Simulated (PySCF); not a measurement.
## Electronic structure of C$_{2}$H$_{3}$N$_{2}$P (SMILES c1n[nH]cp1) in real space

The calculation's input:

```
{"job": {"kind": "uv", "xc": "wB97X-D", "basis": "def2-SVPD", "nstates": 8, "ntriplets": 3}, "charge": 0, "multiplicity": 1}
C      1.348066    -0.169426    -0.104588
N      0.707950     0.965699    -0.027210
N     -0.588604     0.746215     0.060005
C     -0.987370    -0.539856     0.052960
P      0.347664    -1.620148    -0.073093
H      2.420166    -0.148830    -0.180982
H     -1.203532     1.545741     0.126810
H     -2.035282    -0.769982     0.121533
```

Run with:

```sh
OMP_NUM_THREADS=1 python probes_run.py task.json out
```

Geometry: GFN2-xTB.

All numbers below come from wB97X-D/def2-SVPD, SCF density, gas phase in PySCF 2.14.0.

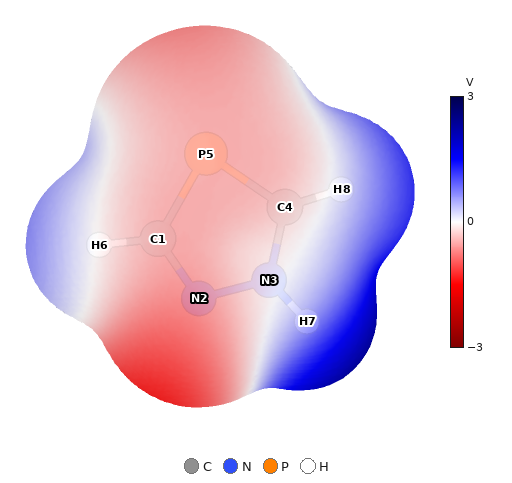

Figure 1. The electrostatic potential painted on the density surface at 0.001 e/bohr³, seen across its widest extent; red is negative and blue positive.

**Describe the electrostatic potential map.**

The most negative region (about −1.3 V, or −30 kcal/mol for a unit charge) lies over N2, the most positive (about +2.3 V, or +53 kcal/mol for a unit charge) over H7. N2 is a likely acceptor of a hydrogen bond.

**What dipole moment does the calculation give?**

Its dipole moment is 2.40 D.

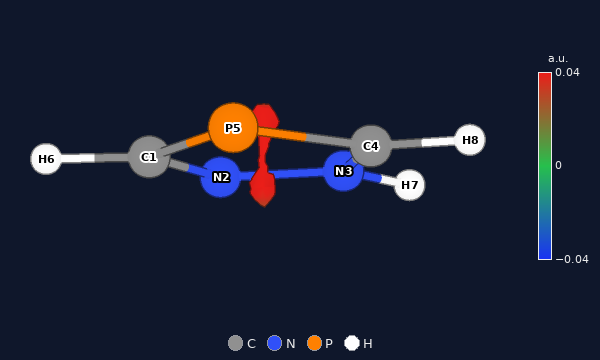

Figure 2. Non-covalent interaction (NCI) plot: the surface where the reduced density gradient is 0.5, for densities under 0.05 a.u., coloured by sign(λ₂)ρ; seen from one side.

**Which non-covalent interactions does the plot reveal?**

Inside the ring or cage of C1, N2, N3, C4 and P5: steric crowding (red).

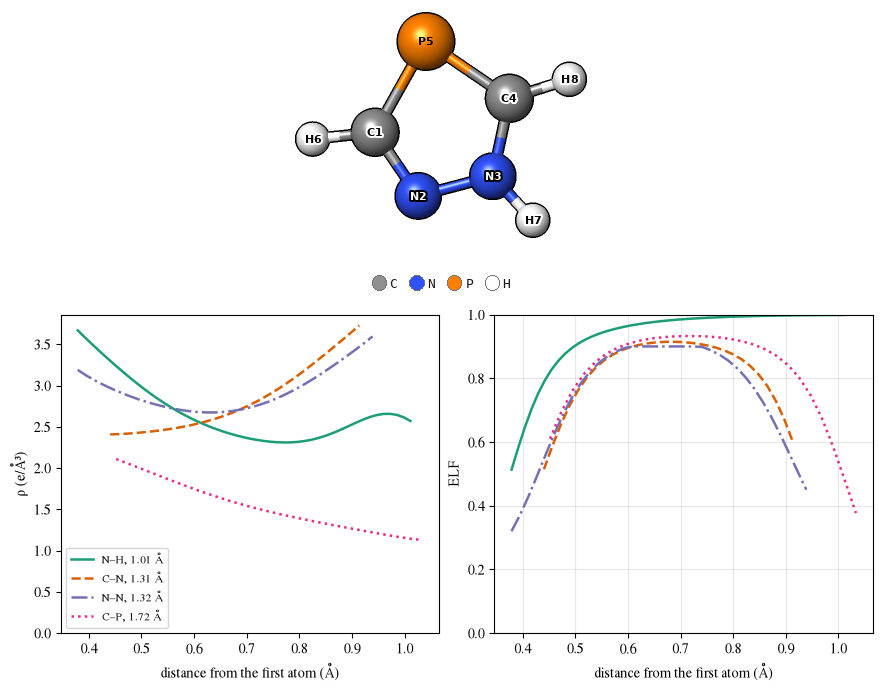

Figure 3. Total electron density and electron localisation function along straight lines between neighbouring atoms. The curves leave out the atomic cores. The structure is drawn too.

**What can be read from the curves?**

N–H (1.01 Å): ρ is about 3 e/Å³ halfway; the ELF climbs to about 1 towards the hydrogen, as it does in any bond to H: a covalent bond by its length.
C–N (1.31 Å): the density is about 2.6 e/Å³ at the midpoint; the ELF peaks at about 0.90 between the atoms (localised, covalent bonding).
N–N (1.32 Å): ρ is about 2.7 e/Å³ halfway; the ELF peaks at about 0.90 between the atoms, as expected for localised, covalent bonding.
C–P (1.72 Å): the density is about 1.3 e/Å³ at the midpoint; the ELF peaks at about 0.95 between the atoms (a covalent bond).

Timing: the TDDFT wB97X-D/def2-SVPD run behind this (8 atoms in its input) needed 21 s of wall time on one thread of Arm Neoverse N1, with a peak memory of 0.52 GiB. The host was shared with other jobs, which can slow a run.
